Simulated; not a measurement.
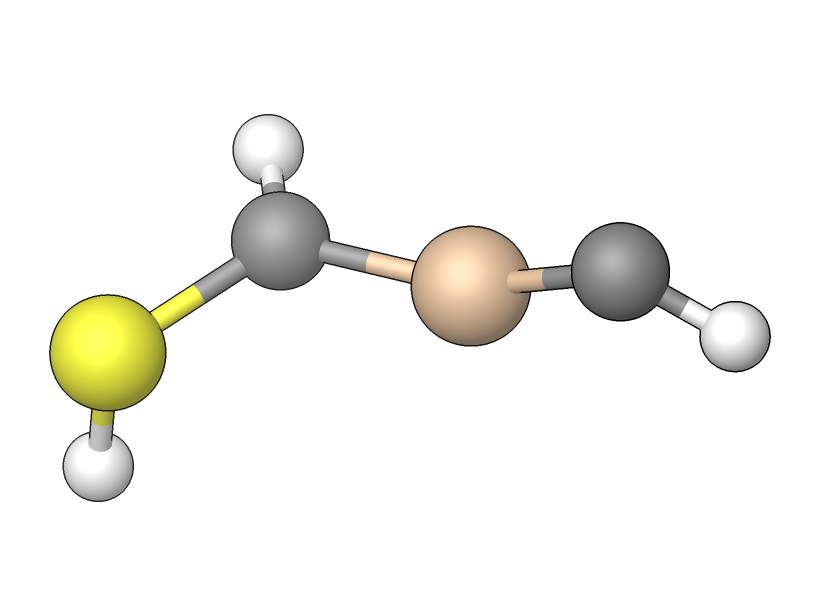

A ball-and-stick model of a molecule. Every bond is drawn as one stick, whatever its order. Colours: carbon grey, silicon light orange, sulfur yellow, hydrogen white.

Charge −1, singlet. The computed structure is the end point of a PBE-D4/def2-SVPD optimisation. No frequency run is at hand to confirm it as a minimum.

What does the picture show?

The species is C₂H₃SSi⁻. This geometry has C1 symmetry. Coordination: 1 C bent; 1 Si bent; 1 C trigonal planar; 1 S bent.

Time and hardware: the run behind this (7 atoms in its input) needed 41 s of wall time on 2 threads of Arm Neoverse V2. The host was shared with other jobs. The program was a development build.
